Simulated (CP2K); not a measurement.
**C2H2F2 (1,2-difluoroethene) at MNDO**

Aim: the energy change on altering one bond length of C2H2F2 (1,2-difluoroethene) at MNDO, from 2 runs. 

Program for the calculation: CP2K 2026.2.

3 further runs of the same task are left out: 1 that didn't finish, 2 set aside as unsound or not needed.

### Step 1. The structure to begin with

The species is C2H2F2 (6 atoms), meant as a singlet with charge 0. SMILES: `F/C=C/F`. Geometry: relaxed at GFN2-xTB.

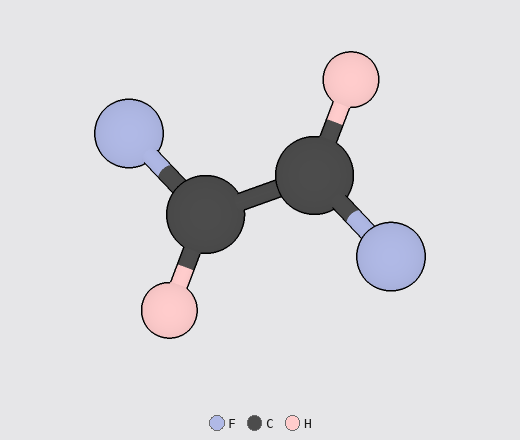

Viewed from a chosen angle; fluorine light blue, carbon dark grey, hydrogen pink.

### Step 2. Energy and forces at MNDO

The input, molecule.inp:

```
&GLOBAL
    PROJECT molecule
    RUN_TYPE ENERGY_FORCE
    PRINT_LEVEL MEDIUM
&END GLOBAL

&FORCE_EVAL
    METHOD QS
    &DFT
        ! Quickstep
        &QS
            METHOD MNDO
            EPS_DEFAULT 1.0E-10
            &SE
                &COULOMB
                    CUTOFF [angstrom] 50
                    RC_RANGE [angstrom] 0
                &END COULOMB
                &EXCHANGE
                    CUTOFF [angstrom] 50
                    RC_RANGE [angstrom] 0
                &END EXCHANGE
            &END SE
        &END QS
        &POISSON
            PERIODIC NONE
            POISSON_SOLVER ANALYTIC
        &END POISSON
        &SCF
            SCF_GUESS ATOMIC
            EPS_SCF 1.0E-07
            MAX_SCF 30
            &OT
                MINIMIZER DIIS
                PRECONDITIONER FULL_ALL
            &END OT
            &OUTER_SCF
                EPS_SCF 1.0E-07
                MAX_SCF 10
            &END OUTER_SCF
        &END SCF
        ! extra output
        &PRINT
            &MOMENTS
                PERIODIC F
                REFERENCE COM
                MAX_MOMENT 1
            &END MOMENTS
            &MO_CUBES
                NLUMO 5
                NHOMO -1
                WRITE_CUBE F
            &END MO_CUBES
            &HIRSHFELD OFF
            &END HIRSHFELD
        &END PRINT
    &END DFT
    ! structure
    &SUBSYS
        ! box in angstrom
        &CELL
            ABC 18 16.2 18.9
            PERIODIC NONE
        &END CELL
        &COORD
            F     -1.017590    -0.015390    -1.442920
            C      0.060300     0.029880    -0.656450
            C     -0.061330    -0.030130     0.656450
            F      1.018380     0.015570     1.440960
            H      0.989470     0.117060    -1.198930
            H     -0.989230    -0.116990     1.200890
        &END COORD
        &TOPOLOGY
            &CENTER_COORDINATES
            &END CENTER_COORDINATES
        &END TOPOLOGY
    &END SUBSYS
    ! extra output
    &PRINT
        &FORCES ON
        &END FORCES
    &END PRINT
&END FORCE_EVAL
```

The run is started by

```console
$ OMP_NUM_THREADS=1 cp2k.psmp molecule.inp > molecule.out
```

What it wrote:

```text
CP2K| version string:                                       CP2K version 2026.2
[...]
 GLOBAL| Method name                                                        CP2K
[...]
 GLOBAL| Run type                                                   ENERGY_FORCE
[...]
                             - Atoms:                                          6
[...]
                             - Spherical basis functions:                     18
[...]
 Number of electrons:                                                         24
[...]
     1 OT DIIS     0.15E+00    0.0     0.53261930       -40.5307220370 -4.05E+01
[...]
     9 OT DIIS     0.15E+00    0.0     0.00000004       -45.6669157882 -1.94E-12
  *** SCF run converged in     9 steps ***
  Core-core repulsion energy [eV]:                           1452.89813382420130
  Core Hamiltonian energy [eV]:                             -2065.09769028201799
  Two-electron integral energy [eV]:                        -1260.92083719768402
  Electronic energy [eV]:                                   -2695.55810888086035
  Total energy [eV]:                                        -1242.65997505665882
  Atomic reference energy [eV]:                              1239.15931686118392
  Heat of formation [kcal/mol]:                               -80.72710215586895
[...]
 SE_DIPOLE| Moment [Debye]          0.00339047       0.00035700      -0.00179069
 SE_DIPOLE| Derivative [a.u.]       0.00000000       0.00000000       0.00000000
 *** WARNING in qs_scf_post_se.F:140 :: Printing of MO cube files not ***
 *** implemented for Semi-Empirical method.                           ***
 ENERGY| Total FORCE_EVAL ( QS ) energy [hartree]            -45.666915788160360
 FORCES| Atomic forces [hartree/bohr]
 FORCES|   Atom     x               y               z               |f|
 FORCES|      1  1.00779964E-02  4.88080224E-04  5.37203487E-03   1.14307914E-02
 FORCES|      2 -2.03746324E-02  1.24696169E-03 -6.77946296E-02   7.08010760E-02
 FORCES|      3  2.07408929E-02 -1.18238281E-03  6.78428414E-02   7.09523347E-02
 FORCES|      4 -1.03983543E-02 -5.33131488E-04 -5.35579164E-03   1.17087363E-02
 FORCES|      5  1.34848673E-02  1.25505116E-03 -8.00808323E-03   1.57336009E-02
 FORCES|      6 -1.35307699E-02 -1.27457877E-03  7.94362817E-03   1.57419031E-02
 FORCES| Sum     8.88178420E-16  6.93889390E-18  6.10622664E-16
 FORCES| Total atomic force                                       1.07785393E-15
[...]
```

It took 1.1 s on 1 thread of Intel Xeon 6975P-C (Granite Rapids), shared host; peak memory 0.19 GiB.

### Step 3. The distorted shape

The input, gas.inp:

```
&FORCE_EVAL
  METHOD QS
  &DFT
    CHARGE 0
    MULTIPLICITY 1
    &QS
      METHOD MNDO
      EPS_DEFAULT 1.0E-10
      &SE
        &COULOMB
          CUTOFF [angstrom] 50
          RC_RANGE [angstrom] 0
        &END COULOMB
        &EXCHANGE
          CUTOFF [angstrom] 50
          RC_RANGE [angstrom] 0
        &END EXCHANGE
      &END SE
    &END QS
    &POISSON
      PERIODIC NONE
      POISSON_SOLVER ANALYTIC
    &END POISSON
    &SCF
      SCF_GUESS ATOMIC
      EPS_SCF 1.0E-07
      MAX_SCF 30
      &OT ON
        MINIMIZER DIIS
        PRECONDITIONER FULL_ALL
      &END OT
      &OUTER_SCF
        EPS_SCF 1.0E-07
        MAX_SCF 10
      &END OUTER_SCF
    &END SCF
    &PRINT
      &MOMENTS
        PERIODIC F
        REFERENCE COM
        MAX_MOMENT 1
      &END MOMENTS
      &MO_CUBES
        NLUMO 5
        NHOMO -1
        WRITE_CUBE F
      &END MO_CUBES
      &HIRSHFELD OFF
      &END HIRSHFELD
    &END PRINT
  &END DFT
  &SUBSYS
    &CELL
      ABC [angstrom] 18.1 16.2 19
      PERIODIC NONE
    &END CELL
    &COORD
      F     -1.125391    -0.019918    -1.521576
      C      0.060300     0.029880    -0.656450
      C     -0.061330    -0.030130     0.656450
      F      1.018380     0.015570     1.440960
      H      0.989470     0.117060    -1.198930
      H     -0.989230    -0.116990     1.200890
    &END COORD
    &TOPOLOGY
      &CENTER_COORDINATES
      &END CENTER_COORDINATES
    &END TOPOLOGY
  &END SUBSYS
  &PRINT
    &FORCES ON
    &END FORCES
  &END PRINT
&END FORCE_EVAL
&GLOBAL
  PROJECT gas
  RUN_TYPE ENERGY_FORCE
  PRINT_LEVEL MEDIUM
&END GLOBAL
```

The run is started by

```console
$ OMP_NUM_THREADS=1 cp2k.psmp gas.inp > gas.out
```

What it wrote:

```text
CP2K| version string:                                       CP2K version 2026.2
[...]
 GLOBAL| Method name                                                        CP2K
[...]
 GLOBAL| Run type                                                   ENERGY_FORCE
[...]
                             - Atoms:                                          6
[...]
                             - Spherical basis functions:                     18
[...]
 Number of electrons:                                                         24
[...]
     1 OT DIIS     0.15E+00    0.0     0.53128631       -40.6925446710 -4.07E+01
[...]
     9 OT DIIS     0.15E+00    0.0     0.00000006       -45.6453186365 -1.96E-12
  *** SCF run converged in     9 steps ***
  Core-core repulsion energy [eV]:                           1418.50638199839841
  Core Hamiltonian energy [eV]:                             -2064.07079793214371
  Two-electron integral energy [eV]:                        -1193.01574147702013
  Electronic energy [eV]:                                   -2660.57866867065422
  Total energy [eV]:                                        -1242.07228667225559
  Atomic reference energy [eV]:                              1239.15931686118392
  Heat of formation [kcal/mol]:                               -67.17468498333353
[...]
 SE_DIPOLE| Moment [Debye]         -0.33920182      -0.00807836      -0.40447398
 SE_DIPOLE| Derivative [a.u.]       0.00000000       0.00000000       0.00000000
 *** WARNING in qs_scf_post_se.F:140 :: Printing of MO cube files not ***
 *** implemented for Semi-Empirical method.                           ***
 ENERGY| Total FORCE_EVAL ( QS ) energy [hartree]            -45.645318636486579
 FORCES| Atomic forces [hartree/bohr]
 FORCES|   Atom     x               y               z               |f|
 FORCES|      1  1.12964830E-01  4.69060429E-03  8.35560237E-02   1.40586855E-01
 FORCES|      2 -1.03102217E-01 -2.28768212E-03 -1.26659120E-01   1.63333503E-01
 FORCES|      3  1.19392857E-02 -1.24936295E-03  5.36893656E-02   5.50150473E-02
 FORCES|      4 -1.04995603E-02 -4.88318783E-04 -6.68438007E-03   1.24563300E-02
 FORCES|      5  2.35789480E-03  6.06212855E-04 -1.15305519E-02   1.17847694E-02
 FORCES|      6 -1.36602335E-02 -1.27145330E-03  7.62866268E-03   1.56976134E-02
 FORCES| Sum     4.44089210E-16 -6.93889390E-18  6.10622664E-16
 FORCES| Total atomic force                                       7.55065171E-16
[...]
```

It took 1.1 s on 1 thread of Intel Xeon 6975P-C (Granite Rapids), shared host; peak memory 0.19 GiB.

### Step 4. What came out

Level: MNDO.

| quantity | value |
| --- | --- |
| first shape: total energy | -45.66692 Eh |
| first shape: dipole moment | 0.00 D |
| first shape: heat of formation at this unrelaxed shape | -80.7 kcal/mol |
| first shape: largest force on an atom | 3.649 eV/Å |
| distorted shape: total energy | -45.64532 Eh |
| distorted shape: dipole moment | 0.53 D |
| distorted shape: heat of formation at this unrelaxed shape | -67.2 kcal/mol |
| distorted shape: largest force on an atom | 8.399 eV/Å |
| energy change with the F1–C2 bond stretched from 1.335 to 1.469 Å | 0.588 eV |

In words: With the F1–C2 bond stretched from 1.335 to 1.469 Å the energy rises by 0.59 eV (13.6 kcal/mol). The first shape isn't relaxed at this level, so the change isn't measured from a minimum. The largest force (first shape) is 3.65 eV/Å: the shape isn't a stationary point for this species at this level.
